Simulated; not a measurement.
# Se on V(100): change of the work function, part 2 of 6

How does Se on the bridge site change the work function of V(100) as the layer fills?

Plane-wave DFT, PBE, built-in PAW (the session's first sound run).

So far, work function, upper face (eV): step 2 (the clean slab) 3.71.

## 3. The covered slab, k-mesh 4×4×1, coverage 0.111 ML

System of this step: V45Se (Se/V(100)). The cell holds 46 atoms: 45 V and 1 Se. Cell: a = 9.060 Å, b = 9.060 Å, c = 26.212 Å, α = 90.0°, β = 90.0°, γ = 90.0°. Vacuum lies along c.

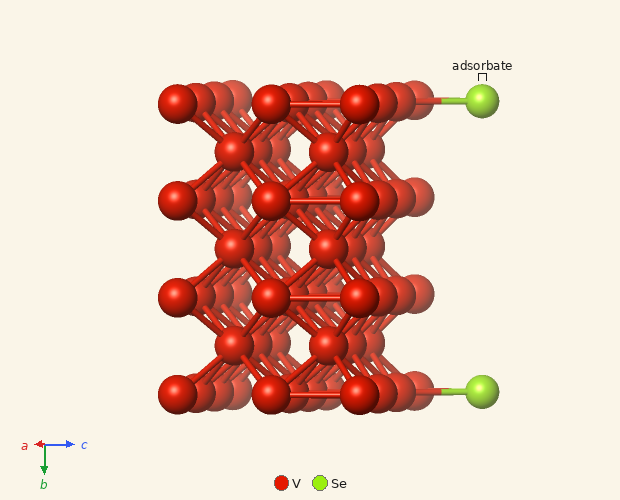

The cell of this step (vanadium red, selenium green). Some periodic images of atoms are drawn too.

The clean slab as it ended is repeated in the plane and the adsorbate is set on one face; the cell's size fixes the coverage, and the k-mesh shrinks with it to keep the sampling density about even. Adsorbate and upper layers relax, since the dipole depends on the height.

The input, input.yaml:

```yaml
crystal:
  lattice:
    - [9.06, 0.0, 0.0]
    - [0.0, 9.06, 0.0]
    - [0.0, 0.0, 26.2121614649]
  atoms:
    - { symbol: V, position: [0.0, 0.0, 0.3433520739] }
    - { symbol: V, position: [0.1666666667, 0.1666666667, 0.4009589219] }
    - { symbol: V, position: [0.0, 0.0, 0.4568684476] }
    - { symbol: V, position: [0.1666666667, 0.1666666667, 0.5150758989] }
    - { symbol: V, position: [0.0, 0.0, 0.5636934022] }
    - { symbol: V, position: [0.0, 0.3333333333, 0.3433520739] }
    - { symbol: V, position: [0.1666666667, 0.5, 0.4009589219] }
    - { symbol: V, position: [0.0, 0.3333333333, 0.4568684476] }
    - { symbol: V, position: [0.1666666667, 0.5, 0.5150758989] }
    - { symbol: V, position: [0.0, 0.3333333333, 0.5636934022] }
    - { symbol: V, position: [0.0, 0.6666666667, 0.3433520739] }
    - { symbol: V, position: [0.1666666667, 0.8333333333, 0.4009589219] }
    - { symbol: V, position: [0.0, 0.6666666667, 0.4568684476] }
    - { symbol: V, position: [0.1666666667, 0.8333333333, 0.5150758989] }
    - { symbol: V, position: [0.0, 0.6666666667, 0.5636934022] }
    - { symbol: V, position: [0.3333333333, 0.0, 0.3433520739] }
    - { symbol: V, position: [0.5, 0.1666666667, 0.4009589219] }
    - { symbol: V, position: [0.3333333333, 0.0, 0.4568684476] }
    - { symbol: V, position: [0.5, 0.1666666667, 0.5150758989] }
    - { symbol: V, position: [0.3333333333, 0.0, 0.5636934022] }
    - { symbol: V, position: [0.3333333333, 0.3333333333, 0.3433520739] }
    - { symbol: V, position: [0.5, 0.5, 0.4009589219] }
    - { symbol: V, position: [0.3333333333, 0.3333333333, 0.4568684476] }
    - { symbol: V, position: [0.5, 0.5, 0.5150758989] }
    - { symbol: V, position: [0.3333333333, 0.3333333333, 0.5636934022] }
    - { symbol: V, position: [0.3333333333, 0.6666666667, 0.3433520739] }
    - { symbol: V, position: [0.5, 0.8333333333, 0.4009589219] }
    - { symbol: V, position: [0.3333333333, 0.6666666667, 0.4568684476] }
    - { symbol: V, position: [0.5, 0.8333333333, 0.5150758989] }
    - { symbol: V, position: [0.3333333333, 0.6666666667, 0.5636934022] }
    - { symbol: V, position: [0.6666666667, 0.0, 0.3433520739] }
    - { symbol: V, position: [0.8333333333, 0.1666666667, 0.4009589219] }
    - { symbol: V, position: [0.6666666667, 0.0, 0.4568684476] }
    - { symbol: V, position: [0.8333333333, 0.1666666667, 0.5150758989] }
    - { symbol: V, position: [0.6666666667, 0.0, 0.5636934022] }
    - { symbol: V, position: [0.6666666667, 0.3333333333, 0.3433520739] }
    - { symbol: V, position: [0.8333333333, 0.5, 0.4009589219] }
    - { symbol: V, position: [0.6666666667, 0.3333333333, 0.4568684476] }
    - { symbol: V, position: [0.8333333333, 0.5, 0.5150758989] }
    - { symbol: V, position: [0.6666666667, 0.3333333333, 0.5636934022] }
    - { symbol: V, position: [0.6666666667, 0.6666666667, 0.3433520739] }
    - { symbol: V, position: [0.8333333333, 0.8333333333, 0.4009589219] }
    - { symbol: V, position: [0.6666666667, 0.6666666667, 0.4568684476] }
    - { symbol: V, position: [0.8333333333, 0.8333333333, 0.5150758989] }
    - { symbol: V, position: [0.6666666667, 0.6666666667, 0.5636934022] }
    - { symbol: Se, position: [0.1666666667, 0.0, 0.6566479261] }
kpoints:
  mp_grid: { grid: [4, 4, 1] }
hamiltonian:
  xc: pbe
scf:
  occupations: { method: fermi_dirac, width: 0.1 }
  convergence: { dr2_threshold: 1.0e-08 }
efield:
  axis: 3
  dipole_correction: true
  ramp_position: 0.97
  ramp_width: 0.06
relax:
  f_tol: 0.02
  max_steps: 60
  constraints:
    - { sites: [0, 1, 5, 6, 10, 11, 15, 16, 20, 21, 25, 26, 30, 31, 35, 36, 40, 41] }
output:
  bader: true
  write_potential: true
  write_density: true
  volumetric_format: npy
```

Started as:

```bash
$ dft run input.yaml --threads 8 --pin off --max-ram 12288MiB --backend cpu --events-out ev --progress --plain --runs-dir out
```

Numbers of over 12 decimals in the logs are rounded to 6 here.

Log:

```text
[...]
Crystal: 46 atoms, lattice volume = 2151.589 Å³
Basis set: ecut = 420 eV, 42107 PW (Γ), exchange–correlation on 128×128×360 points (8 copies of the dense FFT grid, shifted against one another)
Bands: 361, of which v1, the nominal top of the filled ones, is band 301 counted from 1 (300 counted from 0)
Symmetry: 4 space group operations
[...]
k-points: 9 of 16
[...]
SCF iter   1: F=—  HF=-136504.433713 eV  |F-HF|=—  |Δ(HF+E_count)|=         —  Δρ=1.55e-2  dr2=3.95e1  ethr=1.77e-3  p=-0.180 e·Å  D=-1.52e-2 V/Å  ΔV_dip=0.40 eV  dr2_dipole=1.19e1  V_vac-E_F(+/−)=4.31/3.91 eV  ⟨swp⟩=12.0  Hψ=14563  notcnv=0
[...]
SCF iter  12: F=-136503.887653 eV  HF=-136503.887653 eV  |F-HF|=1.24e-8  |Δ(HF+E_count)|=   4.45e-8  Δρ=2.61e-7  dr2=2.75e-9  ethr=1.66e-12  p=-0.361 e·Å  D=-3.04e-2 V/Å  ΔV_dip=0.80 eV  dr2_dipole=2.02e-10  V_vac-E_F(+/−)=4.64/3.84 eV  ⟨swp⟩=11.3  Hψ=22191  notcnv=0
SCF 1 converged in 12 iterations: F = -136503.887653 eV  dr2 = 2.75e-9
[...]
relax step   1: F+E_penalty+E_count = -136503.88765332 eV  Δ(F+E_penalty+E_count) = +0.000e0 eV  max|allowed force component| = 2.552e0 eV/Å  Δτ_max = 0.0000 Å  (12 SCF iters, accepted)
[...]
SCF iter  10: F=-136504.604261 eV  HF=-136504.604261 eV  |F-HF|=8.00e-9  |Δ(HF+E_count)|=   7.95e-8  Δρ=4.96e-7  dr2=8.57e-9  ethr=1.66e-12  p=-0.254 e·Å  D=-2.14e-2 V/Å  ΔV_dip=0.56 eV  dr2_dipole=3.58e-11  V_vac-E_F(+/−)=4.40/3.84 eV  ⟨swp⟩=11.1  Hψ=21891  notcnv=0
SCF 2 converged in 10 iterations: F = -136504.604261 eV  dr2 = 8.57e-9
relax step   2: F+E_penalty+E_count = -136504.60426111 eV  Δ(F+E_penalty+E_count) = -7.166e-1 eV  max|allowed force component| = 1.774e0 eV/Å  Δτ_max = 0.1948 Å  (10 SCF iters, accepted)
SCF iter   1: F=—  HF=-136505.016605 eV  |F-HF|=—  |Δ(HF+E_count)|=         —  Δρ=4.73e-3  dr2=9.95e-1  ethr=1.32e-3  p=-0.254 e·Å  D=-2.14e-2 V/Å  ΔV_dip=0.56 eV  dr2_dipole=1.20e-4  V_vac-E_F(+/−)=4.40/3.84 eV  ⟨swp⟩=14.0  Hψ=13054  notcnv=0
[...]
SCF iter  10: F=-136504.876800 eV  HF=-136504.876800 eV  |F-HF|=2.42e-8  |Δ(HF+E_count)|=   8.94e-8  Δρ=4.98e-7  dr2=7.09e-9  ethr=1.66e-12  p=-0.132 e·Å  D=-1.11e-2 V/Å  ΔV_dip=0.29 eV  dr2_dipole=1.54e-12  V_vac-E_F(+/−)=4.13/3.84 eV  ⟨swp⟩=10.3  Hψ=21622  notcnv=0
SCF 3 converged in 10 iterations: F = -136504.876800 eV  dr2 = 7.09e-9
relax step   3: F+E_penalty+E_count = -136504.87679971 eV  Δ(F+E_penalty+E_count) = -2.725e-1 eV  max|allowed force component| = 1.329e0 eV/Å  Δτ_max = 0.1949 Å  (10 SCF iters, accepted)
[...]
relax step   4: F+E_penalty+E_count = -136504.95256541 eV  Δ(F+E_penalty+E_count) = -7.577e-2 eV  max|allowed force component| = 1.556e-1 eV/Å  Δτ_max = 0.1174 Å  (10 SCF iters, accepted)
[...]
relax step   5: F+E_penalty+E_count = -136504.96113229 eV  Δ(F+E_penalty+E_count) = -8.567e-3 eV  max|allowed force component| = 1.491e-1 eV/Å  Δτ_max = 0.0288 Å  (10 SCF iters, accepted)
[...]
relax step   6: F+E_penalty+E_count = -136504.95763467 eV  Δ(F+E_penalty+E_count) = +3.498e-3 eV  max|allowed force component| = 1.528e-1 eV/Å  Δτ_max = 0.0578 Å  (10 SCF iters, rejected (line search))
SCF iter   1: F=—  HF=-136504.978345 eV  |F-HF|=—  |Δ(HF+E_count)|=         —  Δρ=1.94e-3  dr2=2.16e-1  ethr=5.51e-4  p=-0.180 e·Å  D=-1.51e-2 V/Å  ΔV_dip=0.40 eV  dr2_dipole=1.32e-2  V_vac-E_F(+/−)=4.24/3.84 eV  ⟨swp⟩=13.9  Hψ=11638  notcnv=0
[...]
SCF iter   9: F=-136504.966457 eV  HF=-136504.966457 eV  |F-HF|=1.99e-8  |Δ(HF+E_count)|=   7.25e-8  Δρ=3.43e-7  dr2=4.65e-9  ethr=1.66e-12  p=-0.178 e·Å  D=-1.50e-2 V/Å  ΔV_dip=0.39 eV  dr2_dipole=7.77e-11  V_vac-E_F(+/−)=4.23/3.84 eV  ⟨swp⟩=7.3  Hψ=22514  notcnv=0
SCF 7 converged in 9 iterations: F = -136504.966457 eV  dr2 = 4.65e-9
relax step   7: F+E_penalty+E_count = -136504.96645695 eV  Δ(F+E_penalty+E_count) = -5.325e-3 eV  max|allowed force component| = 1.559e-2 eV/Å  Δτ_max = 0.0166 Å  (9 SCF iters, accepted)
NSCF: frozen V_eff on 9 k-points
[...]
WARN: The input density's exchange-correlation potential varies sharply where the density is thin. Do not read a vacuum level from v_tot or v_xc, or from such a field of the output density. On a cell that repeats whose density bears no net charge and no dipole along the vacuum's axis use v_es (v_loc + v_h of the components); under efield.dipole_correction with no amplitude use v_es + v_field, which holds any external [...]
SCF converged after 9 iterations
Free energy (F): -136504.966457 eV
[...]
Internal energy: -136502.848256 eV  (E = F + TS)
E sigma→0 (E₀):  -136503.907357 eV
Entropy (-TS):   -2.118201 eV (-46.048 meV/atom)
Fermi energy:    2.089274 eV
Dipole field:    D = -0.014984 V/Å  (p = -0.178165 e·Å, saw-weighted, corrected)
Work function:   Φ+ = 4.2328 eV   Φ− = 3.8400 eV
[...]
--- Forces (eV/Å), atoms counted from 1 ---
  atom   1  V      0.00538889     0.00000000     1.15044345
  atom   2  V      0.00000000    -0.00494294    -1.18283598
  atom   3  V     -0.00246486     0.00000000     0.00220266
  atom   4  V      0.00000000    -0.01094617     0.00056986
  atom   5  V     -0.00693291     0.00000000     0.01313592
  atom   6  V      0.01458965    -0.00615090     1.19224408
  atom   7  V      0.00000000     0.00000000    -1.16541876
  atom   8  V      0.00060665     0.00301447    -0.00064444
  atom   9  V      0.00000000     0.00000000     0.01055781
  atom  10  V      0.00233934     0.00580471     0.00052548
  atom  11  V      0.01458965     0.00615090     1.19224408
  atom  12  V      0.00000000     0.00494294    -1.18283598
  atom  13  V      0.00060665    -0.00301447    -0.00064444
  atom  14  V      0.00000000     0.01094617     0.00056986
  atom  15  V      0.00233934    -0.00580471     0.00052548
  atom  16  V     -0.00538889     0.00000000     1.15044345
  atom  17  V      0.00942097    -0.00470267    -1.19522640
  atom  18  V      0.00246486     0.00000000     0.00220266
  atom  19  V      0.00733165     0.00795000     0.00323797
  atom  20  V      0.00693291     0.00000000     0.01313592
  atom  21  V     -0.01458965    -0.00615090     1.19224408
  atom  22  V      0.00577193     0.00000000    -1.22604400
  atom  23  V     -0.00060665     0.00301447    -0.00064444
  atom  24  V     -0.00259548     0.00000000     0.00979078
  atom  25  V     -0.00233934     0.00580471     0.00052548
  atom  26  V     -0.01458965     0.00615090     1.19224408
  atom  27  V      0.00942097     0.00470267    -1.19522640
  atom  28  V     -0.00060665    -0.00301447    -0.00064444
  atom  29  V      0.00733165    -0.00795000     0.00323797
  atom  30  V     -0.00233934    -0.00580471     0.00052548
  atom  31  V      0.00000000     0.00000000     1.18922720
  atom  32  V     -0.00942097    -0.00470267    -1.19522640
  atom  33  V      0.00000000     0.00000000     0.00237077
  atom  34  V     -0.00733165     0.00795000     0.00323797
  atom  35  V      0.00000000     0.00000000    -0.00616790
  atom  36  V      0.00000000    -0.01499479     1.20402504
  atom  37  V     -0.00577193     0.00000000    -1.22604400
  atom  38  V      0.00000000     0.00259736     0.00337919
  atom  39  V      0.00259548     0.00000000     0.00979078
  atom  40  V      0.00000000     0.00684217     0.00197969
  atom  41  V      0.00000000     0.01499479     1.20402504
  atom  42  V     -0.00942097     0.00470267    -1.19522640
  atom  43  V      0.00000000    -0.00259736     0.00337919
  atom  44  V     -0.00733165    -0.00795000     0.00323797
  atom  45  V      0.00000000    -0.00684217     0.00197969
  atom  46  Se     0.00000000     0.00000000     0.01559479
  max |Σ_I F_I| component: 3.91e-6 eV/Å
--- Band table (eV; the first three rows and the last of 9) ---
  k-point 0: bands = [... 297 lower, 2.0502, 2.0749, 2.0867, 2.0881, 2.1023, 2.1905, 2.2080, 2.2088, ... 56 higher]
  k-point 1: bands = [... 297 lower, 2.0047, 2.0286, 2.0405, 2.0572, 2.1002, 2.1328, 2.1601, 2.1607, ... 56 higher]
  k-point 2: bands = [... 297 lower, 1.9033, 1.9034, 1.9049, 1.9150, 1.9319, 2.0666, 2.1819, 2.2459, ... 56 higher]
  k-point 8: bands = [... 297 lower, 2.0991, 2.1073, 2.1264, 2.1406, 2.1660, 2.2213, 2.2407, 2.2523, ... 56 higher]
--- Relaxed structure (7 steps of the walk, 6 accepted, 0 SCFs on fresh bases) ---
  F+E_penalty+E_count = -136504.96645695 eV   max|allowed force component| = 1.559e-2 eV/Å
  atoms:
    - { symbol: V, position: [1.6666659598323747e-11, 0.0, 0.343352] }
    - { symbol: V, position: [0.166667, 0.166667, 0.400959] }
    - { symbol: V, position: [-0.0010262, 0.0, 0.456820] }
    - { symbol: V, position: [0.166667, 0.165489, 0.513586] }
    - { symbol: V, position: [0.015406, 0.0, 0.571337] }
    - { symbol: V, position: [1.6666659598323747e-11, 0.333333, 0.343352] }
    - { symbol: V, position: [0.166667, 0.500000, 0.400959] }
    - { symbol: V, position: [-0.000601987, 0.333740, 0.456906] }
    - { symbol: V, position: [0.166667, 0.500000, 0.515760] }
    - { symbol: V, position: [0.00220264, 0.324569, 0.563482] }
    - { symbol: V, position: [1.6666659598323747e-11, 0.6666666667, 0.343352] }
    - { symbol: V, position: [0.166667, 0.833333, 0.400959] }
    - { symbol: V, position: [-0.000601987, 0.666260, 0.456906] }
    - { symbol: V, position: [0.166667, 0.834511, 0.513586] }
    - { symbol: V, position: [0.00220264, 0.675431, 0.563482] }
    - { symbol: V, position: [0.333333, 0.0, 0.343352] }
    - { symbol: V, position: [0.500000, 0.166667, 0.400959] }
    - { symbol: V, position: [0.334360, 0.0, 0.456820] }
    - { symbol: V, position: [0.499903, 0.166115, 0.514940] }
    - { symbol: V, position: [0.317927, 0.0, 0.571337] }
    - { symbol: V, position: [0.333333, 0.333333, 0.343352] }
    - { symbol: V, position: [0.500000, 0.500000, 0.400959] }
    - { symbol: V, position: [0.333935, 0.333740, 0.456906] }
    - { symbol: V, position: [0.498586, 0.500000, 0.515353] }
    - { symbol: V, position: [0.331131, 0.324569, 0.563482] }
    - { symbol: V, position: [0.333333, 0.6666666667, 0.343352] }
    - { symbol: V, position: [0.500000, 0.833333, 0.400959] }
    - { symbol: V, position: [0.333935, 0.666260, 0.456906] }
    - { symbol: V, position: [0.499903, 0.833885, 0.514940] }
    - { symbol: V, position: [0.331131, 0.675431, 0.563482] }
    - { symbol: V, position: [0.666667, 0.0, 0.343352] }
    - { symbol: V, position: [0.833333, 0.166667, 0.400959] }
    - { symbol: V, position: [0.666667, 0.0, 0.457299] }
    - { symbol: V, position: [0.833431, 0.166115, 0.514940] }
    - { symbol: V, position: [0.666667, 0.0, 0.564191] }
    - { symbol: V, position: [0.666667, 0.333333, 0.343352] }
    - { symbol: V, position: [0.833333, 0.500000, 0.400959] }
    - { symbol: V, position: [0.666667, 0.333681, 0.456247] }
    - { symbol: V, position: [0.834747, 0.500000, 0.515353] }
    - { symbol: V, position: [0.666667, 0.329972, 0.561933] }
    - { symbol: V, position: [0.666667, 0.6666666667, 0.343352] }
    - { symbol: V, position: [0.833333, 0.833333, 0.400959] }
    - { symbol: V, position: [0.666667, 0.666319, 0.456247] }
    - { symbol: V, position: [0.833431, 0.833885, 0.514940] }
    - { symbol: V, position: [0.666667, 0.670028, 0.561933] }
    - { symbol: Se, position: [0.166667, 0.0, 0.647262] }
--- Bader charges: 46 sites ---
  site symbol  charge [e]  shift [e]
     0      V     -0.0823     0.0001
     1      V      0.0192     0.0005
     2      V      0.1034     0.0010
     3      V      0.0558     0.0008
     4      V      0.2991     0.0005
     5      V     -0.0844     0.0001
     6      V      0.0079     0.0006
     7      V      0.1486     0.0015
     8      V      0.0430     0.0011
     9      V     -0.0734     0.0000
    10      V     -0.0844     0.0001
    11      V      0.0191     0.0005
    12      V      0.1486     0.0015
    13      V      0.0559     0.0008
    14      V     -0.0734     0.0000
    15      V     -0.0822     0.0001
    16      V      0.0107     0.0006
    17      V      0.1034     0.0010
    18      V      0.0152     0.0012
    19      V      0.2992     0.0005
    20      V     -0.0844     0.0001
    21      V      0.0052     0.0006
    22      V      0.1486     0.0015
    23      V      0.0486     0.0010
    24      V     -0.0734     0.0000
    25      V     -0.0844     0.0001
    26      V      0.0106     0.0006
    27      V      0.1486     0.0015
    28      V      0.0152     0.0012
    29      V     -0.0734     0.0000
    30      V     -0.0855     0.0001
    31      V      0.0106     0.0006
    32      V      0.1533     0.0016
    33      V      0.0151     0.0012
    34      V     -0.1238     0.0000
    35      V     -0.0815     0.0001
    36      V      0.0052     0.0006
    37      V      0.1557     0.0014
    38      V      0.0486     0.0010
    39      V     -0.1112     0.0002
    40      V     -0.0815     0.0001
    41      V      0.0107     0.0006
    42      V      0.1557     0.0014
    43      V      0.0151     0.0012
    44      V     -0.1112     0.0002
    45     Se     -0.8855     0.0007
  estimated error of the sums over rays = 9.1e-4 e
```

The job ended after 22 min (8 threads of Arm Neoverse V2, shared host; peak memory 9 GiB).

Step by step:

| step | energy less that of the first step (eV) | largest force component (eV/Å) |
| --- | --- | --- |
| 1 | 0.0000 | 2.5523 |
| 2 | -0.7166 | 1.7744 |
| 3 | -0.9891 | 1.3292 |
| 4 | -1.0649 | 0.1556 |
| 5 | -1.0735 | 0.1491 |
| 6 | -1.0700 | 0.1528 |
| 7 | -1.0788 | 0.0156 |

Relaxation step 6 was tried and not accepted.

Forces are held to the 4 operations that the run works with; a distortion that breaks them can't arise in this run.

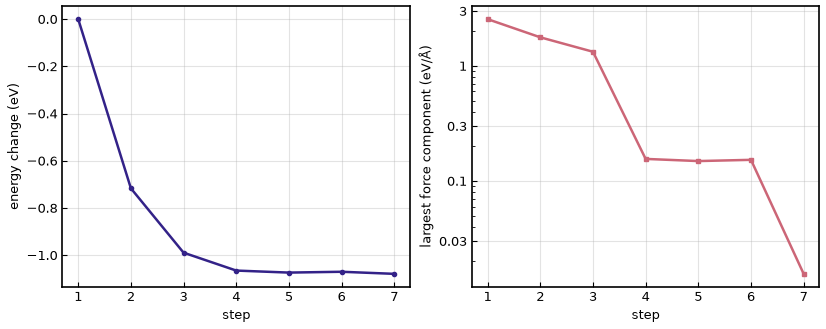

Energy and largest force along the relaxation.

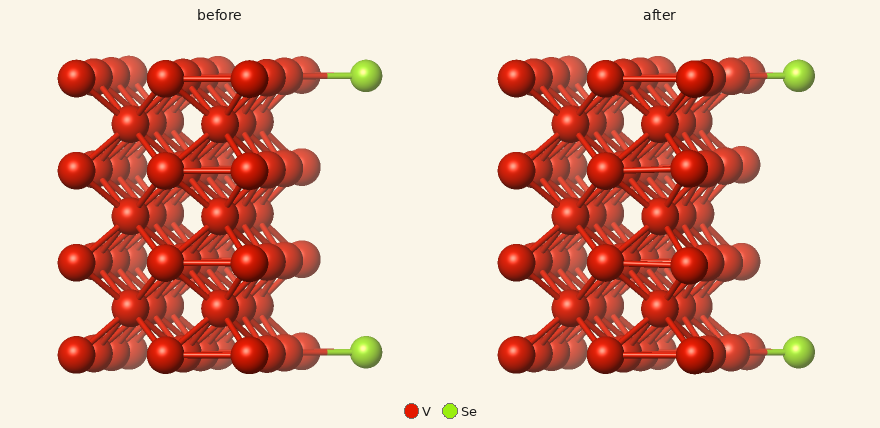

The structure before and after the relaxation, drawn at the same scale.

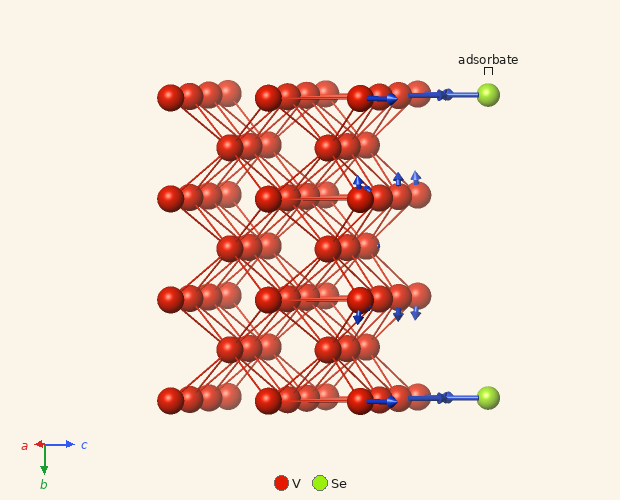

Displacements in the relaxation, exaggerated; the longest in the cell stands for 0.25 Å. Some periodic images of atoms are drawn too.

The atoms that moved most (Å):

| atom | dx | dy | dz | length |
| --- | --- | --- | --- | --- |
| Se46 | 0.000 | 0.000 | -0.246 | 0.246 |
| V5 | 0.140 | 0.000 | 0.200 | 0.244 |
| V20 | -0.140 | 0.000 | 0.200 | 0.244 |
| V25 | -0.020 | -0.079 | -0.006 | 0.082 |
| V10 | 0.020 | -0.079 | -0.006 | 0.082 |
| V30 | -0.020 | 0.079 | -0.006 | 0.082 |
| V15 | 0.020 | 0.079 | -0.006 | 0.082 |
| V40 | 0.000 | -0.030 | -0.046 | 0.055 |

Numbers from this step:

* energy at zero smearing: -136503.9074 eV
* work function, upper face: 4.233 eV
* work function, lower face: 3.840 eV
* dipole along the normal: -0.1782 e·Å
* step between the vacuum levels: 0.3928 eV

Running mean over 1.51 Å of the planar mean; the ramp of the sawtooth is left out. Table of electron's electrostatic potential energy less the Fermi level by z:

| z (Å) | electron's electrostatic potential energy less the Fermi level (eV) |
| --- | --- |
| 4 | 3.84 |
| 6 | 3.75 |
| 8 | -1.26 |
| 10 | -7.82 |
| 12 | -7.94 |
| 14 | -9.14 |
| 16 | -0.127 |
| 18 | 3.73 |
| 20 | 4.23 |
| 22 | 4.23 |

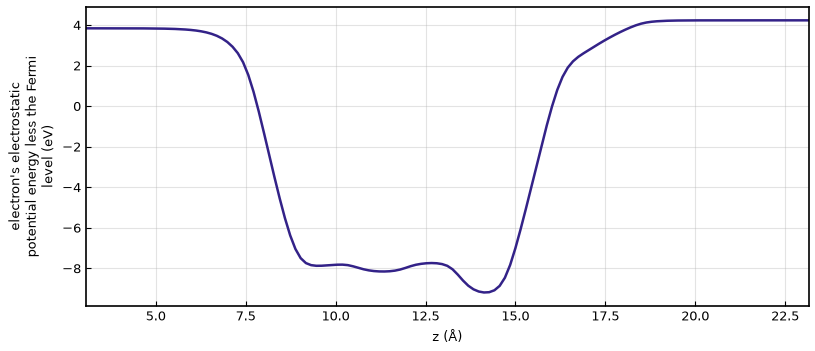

Electron's electrostatic potential energy less the Fermi level against z.

The relaxation took 7 steps and lowered the energy by 1.1 eV; the largest force on the free atoms ends at 0.016 eV/Å.

The covered face has 4.23 eV, +0.52 eV against the clean one; the bare back face has moved by +0.01 eV, a measure of how thin the slab is.

(Part 2 of 6 ends here.)

[Logs are printed without paths, hosts, clocks, repeated set-up lines and the standing remarks that a program may print on its own settings, such as how far it seeks lower states.]

[Hosts, paths, dates, database ids (printed as entryN), source tags and the programs' standing remarks are cut or masked in the printed files.]

[Maps of the electrostatic potential energy from the program leave out the sawtooth potential of an applied field or a dipole correction, so their vacuum need not be flat; planar profiles and work functions include it.]
